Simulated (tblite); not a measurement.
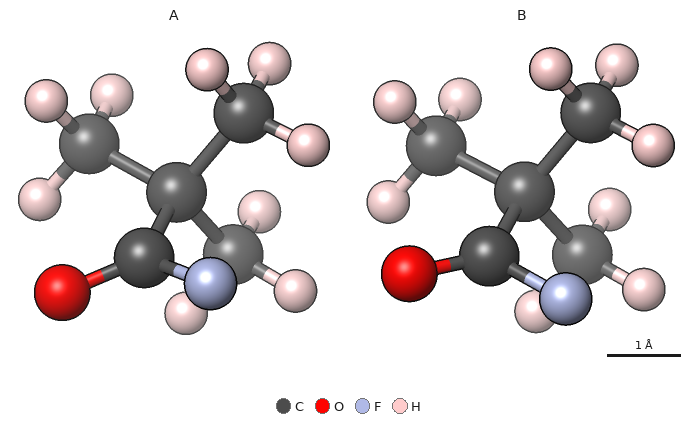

Two geometries of C$_{5}$H$_{9}$FO, drawn at one scale. One is the start of a relaxation, the other its converged end. Style: ball-and-stick. Shown at a tilt.

Level of theory: tblite, GFN2-xTB geometry optimisation, gas phase. 

Which one is relaxed?

Structure B is the relaxed one. The F atom moves most after the best rigid fit: 0.36 Å. By element the largest moves are F 0.36 Å, O 0.33 Å, H 0.07 Å, C 0.05 Å. Among the contacts that change: C–O 1.226 → 1.179 Å, C–F 1.330 → 1.370 Å, C–C 1.527 → 1.504 Å, C–H 1.108 → 1.088 Å. Among the angles between lasting bonds that change: C–C–F 118.0° → 111.3°, C–C–O 124.9° → 130.3°, C–C–H 112.2° → 109.6°. After 68 geometry steps the energy has fallen by 18.4 kJ/mol. The run took 0.35 s on 1 thread of Arm Neoverse V1, with other jobs on the host.
